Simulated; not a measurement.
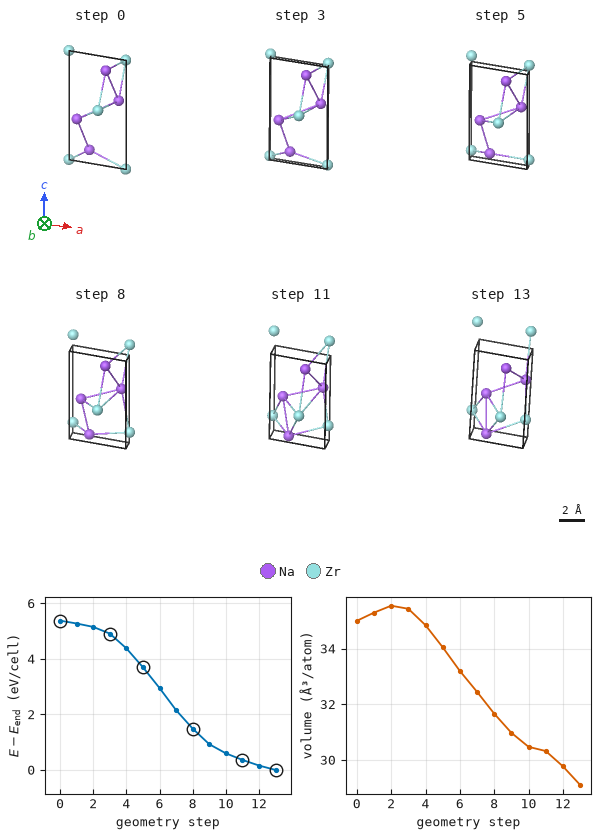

Frames of a relaxation of solid Na₂Zr (built on the fluorite_225 type) (coarse preliminary run), marked on the history of the run. A ball-and-stick model of the cell of the calculation, reduced to other axes, seen along the b axis. Lengths and directions refer to the drawn axes.

All numbers below come from an electronic-structure code, DFT PBE, scalar-relativistic, plane waves, PAW. Settings: plane-wave cutoff 420 eV; k-point mesh 6 × 6 × 6; occupations gaussian; smearing width 0.1 eV; no spin polarisation; cell and atoms relaxed; force threshold 0.015 eV/Å; at most 120 steps.

> What happens along the run?

The run was cut off at its time limit before the relaxation converged, so the last structure is only a point on the way. The largest moves relative to the cell, 1.53 Å, are those of Zr atoms. Largest moves by element: Zr 1.53 Å, Na 1.36 Å. The drawn cell changes as follows: a 5.254 → 4.962 Å (−5.5 %), b 5.302 → 5.478 Å (+3.3 %), c 9.047 → 7.159 Å (−20.9 %), α 105.4° → 88.5°, β 90.8° → 92.0°, γ 118.7° → 116.1°; the volume changes by −16.8 %. Some distances before and after: Na–Zr 6.091 → 3.249 Å, Na–Zr 5.957 → 3.252 Å, Na–Na 3.751 → 6.339 Å, Na–Zr 6.149 → 3.587 Å. New near contacts form: Na–Zr (5.96 → 3.25 Å), Na–Zr (6.09 → 3.25 Å), Zr–Zr (5.08 → 2.69 Å), Zr–Zr (5.21 → 2.88 Å). Near contacts open: Na–Zr (3.13 → 4.44 Å), Na–Zr (3.31 → 4.45 Å). The space group stays P1 (No. 1). The energy falls by 5.376 eV per cell of the calculation in 13 geometry steps. Largest force component: 0.44 eV/Å at the start, 0.084 eV/Å at the end. Pressure: 0.48 GPa at the start and −0.03 GPa at the end. Cost: 15 min on 1 thread of Arm Neoverse V2 (shared host), peak memory 1 GiB. From step 0 to 3: a Na atom moves most (0.54 Å), volume +1.2 %, energy −0.467 eV per cell of the calculation. From step 3 to 5: Zr atoms move most (0.34 Å), volume −3.9 %, energy −1.213 eV per cell of the calculation. From step 5 to 8: Zr atoms move most (0.47 Å), volume −7.0 %, energy −2.208 eV per cell of the calculation. From step 8 to 11: Zr atoms move most (0.43 Å), volume −4.2 %, energy −1.126 eV per cell of the calculation. From step 11 to 13: Na and Zr atoms move most (0.28 Å), volume −4.0 %, energy −0.361 eV per cell of the calculation.

```tsv
step	E − E(0), meV/atom	largest force component, eV/Å	pressure, GPa	volume, Å³/atom
0	0.00	0.4394	0.48	34.998
1	-17.25	0.2016	0.23	35.292
2	-37.64	0.2260	-0.07	35.540
3	-77.86	0.5557	-0.38	35.430
4	-166.48	0.8777	-0.74	34.841
5	-280.09	1.1713	-0.97	34.049
6	-404.44	1.2865	-0.95	33.197
7	-537.50	1.2950	-0.91	32.448
8	-648.11	1.1287	-0.61	31.664
9	-741.63	0.8741	-0.30	30.976
10	-796.26	0.4950	0.17	30.472
11	-835.79	0.3159	-0.40	30.322
12	-869.57	0.1274	-0.23	29.772
13	-896.03	0.0837	-0.03	29.106
```
